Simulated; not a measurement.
A series of calculations on C4H10S2

Part 1: Relaxation

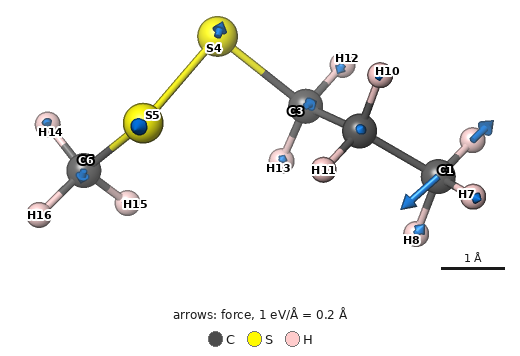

Starting geometry of C₄H₁₀S₂ with the computed forces as blue arrows. A ball-and-stick model, seen face on.

The run was meant to prepare an end point of a later path (torsion) calculation, from a guessed geometry; whether the relaxed structure still is that end point isn't judged here.

These are results of an electronic-structure code, RKS r2SCAN/6-31G, not measurements.

Input
```yaml
crystal:
  periodic: [false, false, false]
  atoms:
    - { symbol: C, position_ang: [-0.1278, -2.5216, -0.7334] }
    - { symbol: C, position_ang: [0.0457, -1.454, 0.3558] }
    - { symbol: C, position_ang: [0.8545, -0.278, -0.1632] }
    - { symbol: S, position_ang: [1.3391, 0.9378, 1.1643] }
    - { symbol: S, position_ang: [-0.5623, 1.7749, 1.5488] }
    - { symbol: C, position_ang: [-0.6602, 3.0843, 0.2957] }
    - { symbol: H, position_ang: [-0.7507, -3.3083, -0.3654] }
    - { symbol: H, position_ang: [-0.6675, -2.0136, -1.5998] }
    - { symbol: H, position_ang: [0.7789, -2.8631, -1.0649] }
    - { symbol: H, position_ang: [0.5551, -1.942, 1.2209] }
    - { symbol: H, position_ang: [-0.9374, -1.1072, 0.7354] }
    - { symbol: H, position_ang: [1.8659, -0.6418, -0.5103] }
    - { symbol: H, position_ang: [0.3432, 0.2599, -0.9965] }
    - { symbol: H, position_ang: [0.1383, 3.7903, 0.4234] }
    - { symbol: H, position_ang: [-0.6437, 2.6116, -0.6988] }
    - { symbol: H, position_ang: [-1.594, 3.6482, 0.4324] }
basis:
  gaussian: { orbitals: "6-31G" }
hamiltonian:
  xc: r2scan
relax:
  f_tol: 0.015
  max_steps: 40
```

Launched with:
```bash
dft run input.yaml --threads 2 --pin off --max-ram 3072MiB --backend cpu --events-out ev --progress --plain --runs-dir out
```

> Is this structure relaxed? If not, where do the atoms go?

It isn't relaxed: the largest force vector, on C1, is 4.12 eV/Å. The final displacements follow the starting forces only in part (cosine between the two patterns 0.33). The energy falls by 41.3 kJ/mol in 6 geometry steps. Largest force component: 3 eV/Å at the start, 0.0096 eV/Å at the end. The atom that moves furthest after the best rigid fit is H15 (0.15 Å). Largest moves by element: H 0.15 Å, S 0.13 Å, C 0.11 Å. Some distances before and after: S4–S5 2.113 → 2.236 Å, C1–H9 1.024 → 1.098 Å, S5–C6 1.815 → 1.888 Å, C1–H8 1.140 → 1.098 Å. Among the angles between lasting bonds that change: C2–C1–H8 106.4° → 111.1°, H7–C1–H9 112.5° → 107.9°, H14–C6–H16 106.2° → 110.2°. Cost: 41 s on 2 threads of Arm Neoverse V1, on a shared host, peak memory 0.16 GiB.

Part 2: Relaxation

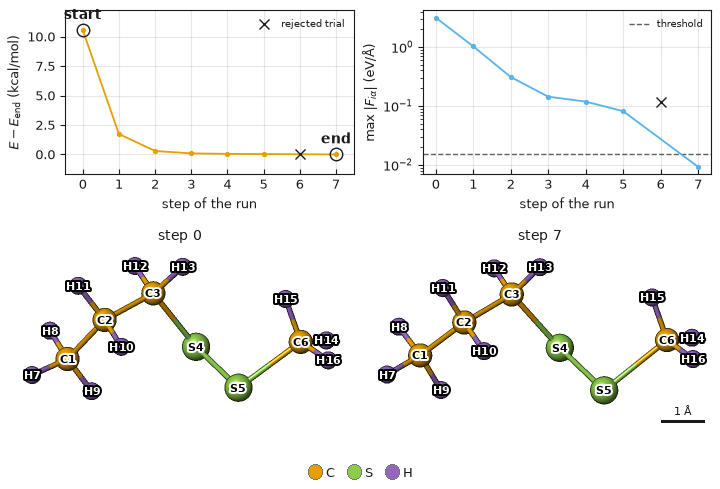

First and last geometry of a relaxation of C4H10S2, with the history of the run. Style: ball-and-stick. Shown face on.

The run was meant to prepare an end point of a later path (torsion) calculation, from a guessed geometry; whether the relaxed structure still is that end point isn't judged here.

These are results of an electronic-structure code, RKS r2SCAN/6-31G, not measurements. (no spin polarisation; force threshold 0.015 eV/Å; at most 40 steps)

> What do the curves and the structures tell?

It converged. Over 6 accepted moves (7 points after the start) the energy falls by 10.6 kcal/mol. The largest force component goes from 3.2 to 0.0092 eV/Å. The line search rejected the trial step at point 6 of the run, counted from 0. H8 moves most after the best rigid fit: 0.30 Å. Largest moves by element: H 0.30 Å, C 0.19 Å, S 0.17 Å. Near-neighbour distances that change, for instance: S4–S5 2.113 → 2.236 Å, S5–C6 1.815 → 1.888 Å, C1–H9 1.024 → 1.096 Å, C3–S4 1.864 → 1.908 Å. Among the angles between lasting bonds that change: C2–C1–H8 106.4° → 111.0°, H7–C1–H9 112.5° → 108.2°, H14–C6–H16 106.2° → 110.2°. Cost: 47 s on 2 threads of Arm Neoverse V1, with other jobs on the host, peak memory 0.14 GiB.

```json
{"step": "0", "E − E(0), kcal/mol": "0.00", "largest force component, eV/Å": "3.1518", "note": ""}
{"step": "1", "E − E(0), kcal/mol": "-8.82", "largest force component, eV/Å": "1.0257", "note": ""}
{"step": "2", "E − E(0), kcal/mol": "-10.27", "largest force component, eV/Å": "0.3094", "note": ""}
{"step": "3", "E − E(0), kcal/mol": "-10.47", "largest force component, eV/Å": "0.1438", "note": ""}
{"step": "4", "E − E(0), kcal/mol": "-10.51", "largest force component, eV/Å": "0.1184", "note": ""}
{"step": "5", "E − E(0), kcal/mol": "-10.53", "largest force component, eV/Å": "0.0816", "note": ""}
{"step": "6", "E − E(0), kcal/mol": "-10.51", "largest force component, eV/Å": "0.1151", "note": "rejected"}
{"step": "7", "E − E(0), kcal/mol": "-10.56", "largest force component, eV/Å": "0.0092", "note": ""}
```

Part 3: Path

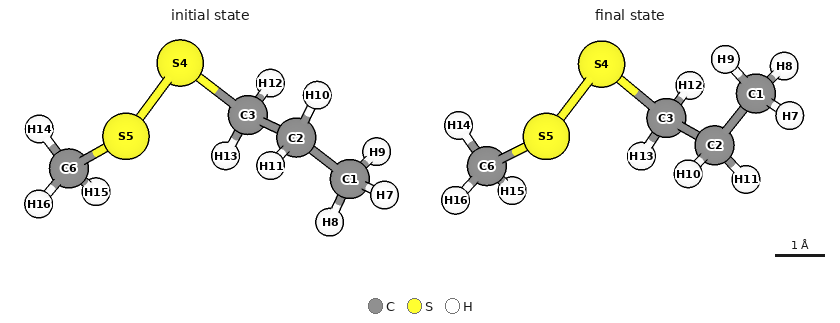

The two relaxed end points of a path for C$_{4}$H$_{10}$S$_{2}$. The picture is a ball-and-stick view, seen face on.

These are results of RKS r2SCAN/6-31G, not measurements.

Input file:
```yaml
crystal:
  periodic: [false, false, false]
  atoms:
    - { symbol: C, position_ang: [-0.192172, -2.5172, -0.753454] }
    - { symbol: C, position_ang: [0.100722, -1.51164, 0.370931] }
    - { symbol: C, position_ang: [0.930897, -0.340456, -0.141015] }
    - { symbol: S, position_ang: [1.340014, 0.943573, 1.202505] }
    - { symbol: S, position_ang: [-0.68367, 1.818937, 1.571942] }
    - { symbol: C, position_ang: [-0.699801, 3.186617, 0.269818] }
    - { symbol: H, position_ang: [-0.790029, -3.356278, -0.378707] }
    - { symbol: H, position_ang: [-0.751555, -2.043474, -1.570701] }
    - { symbol: H, position_ang: [0.737009, -2.925362, -1.172314] }
    - { symbol: H, position_ang: [0.637339, -2.004176, 1.193127] }
    - { symbol: H, position_ang: [-0.841715, -1.128125, 0.786019] }
    - { symbol: H, position_ang: [1.923215, -0.663557, -0.48527] }
    - { symbol: H, position_ang: [0.43368, 0.184615, -0.965501] }
    - { symbol: H, position_ang: [0.129489, 3.872592, 0.449144] }
    - { symbol: H, position_ang: [-0.641376, 2.756508, -0.732053] }
    - { symbol: H, position_ang: [-1.654948, 3.704826, 0.399928] }
basis:
  gaussian: { orbitals: "6-31G" }
hamiltonian:
  xc: r2scan
neb:
  order_check: false
  images: 7
  f_tol: 0.05
  max_iterations: 43
  initial_path: idpp
  final_atoms:
    - { symbol: C, position_ang: [0.30554927, -2.5934168, 0.12301383] }
    - { symbol: C, position_ang: [-0.4244712, -1.40432506, -0.50927225] }
    - { symbol: C, position_ang: [0.49822227, -0.24950798, -0.88667679] }
    - { symbol: S, position_ang: [1.35258584, 0.58164562, 0.60309017] }
    - { symbol: S, position_ang: [-0.40294517, 1.51658297, 1.62395138] }
    - { symbol: C, position_ang: [-0.47916298, 3.17308663, 0.72058805] }
    - { symbol: H, position_ang: [-0.39848761, -3.39589928, 0.37229721] }
    - { symbol: H, position_ang: [1.05822156, -3.00340107, -0.56374778] }
    - { symbol: H, position_ang: [0.81694743, -2.28820803, 1.04329445] }
    - { symbol: H, position_ang: [-1.20435517, -1.03037881, 0.16969522] }
    - { symbol: H, position_ang: [-0.93791046, -1.72729279, -1.4298304] }
    - { symbol: H, position_ang: [1.34980895, -0.5906218, -1.4921099] }
    - { symbol: H, position_ang: [-0.02856255, 0.53674862, -1.43829367] }
    - { symbol: H, position_ang: [0.46743891, 3.70112347, 0.84353861] }
    - { symbol: H, position_ang: [-0.70695248, 3.02022138, -0.33605507] }
    - { symbol: H, position_ang: [-1.2888276, 3.73104293, 1.20091593] }
```

Run as
```bash
dft run input.yaml --threads 2 --pin off --max-ram 3072MiB --backend cpu --events-out ev --progress --plain --runs-dir out
```

> What barrier does the band find between them, and by what path?

The two ends have nearly the same energy, and the highest point, image 4, lies 0.156 eV above the start. The motion is a rotation about the C2–C3 bond by about 115°. No bond forms or breaks between the ends. The band is converged. At the top, the vibrational analysis gives one imaginary mode (112i cm⁻¹), as a transition state must have.

Energies of the converged images:

| image | path (Å) | E (eV) |
| --- | --- | --- |
| 0 | 0.00 | 0.000 |
| 1 | 0.80 | 0.016 |
| 2 | 1.60 | 0.062 |
| 3 | 2.41 | 0.124 |
| 4 | 3.21 | 0.156 |
| 5 | 3.94 | 0.126 |
| 6 | 4.67 | 0.061 |
| 7 | 5.39 | 0.011 |
| 8 | 6.12 | -0.002 |

The geometry at the top of the path:

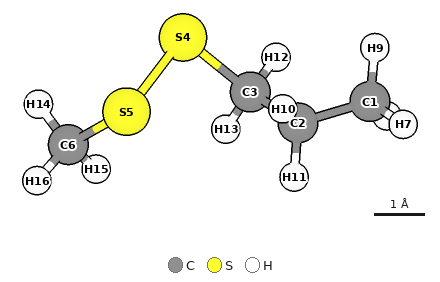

The run took 4.2 min on 2 threads of Arm Neoverse V1, with other jobs on the host, peak memory 0.15 GiB.
